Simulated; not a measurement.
# 64SiO₂–36Na₂O (mol %) glass: how the network is joined

A 64SiO₂–36Na₂O (mol %) glass at 2.54 g/cm³. 84 atoms were held at 4000 K as a melt, then quenched to 300 K at 10 K/ps, with the pair potential of Pedone and co-workers (2006), and the energy was minimised.

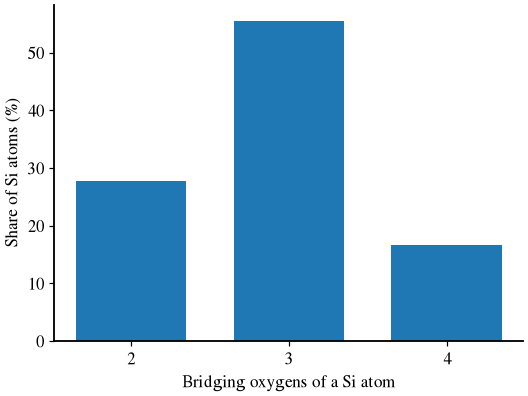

All 18 Si atoms have four oxygen neighbours. Bonds to Na aren't counted here. An oxygen bridges where it is bound to two or more Si atoms: 26 of the 46 oxygens do, 20 hang on one such atom. On average a Si atom has 2.89 bridging oxygens. The composition alone fixes this mean: with 46 oxygens for 18 fourfold Si atoms and no oxygen left over, it has to be 8 − 2 × 46/18 = 2.89. The spread about it is the melt's doing. Neighbouring units (each a Si atom with its oxygens) share one corner each, never an edge.

Values given without a source come from calculations.

Run time: 2.8 s on 4 threads of AMD EPYC 9R45 (Zen 5), shared host (SCF, PBE, Na10Si9O23, 84 atoms, k-mesh 1×1×1, cutoff 420 eV).
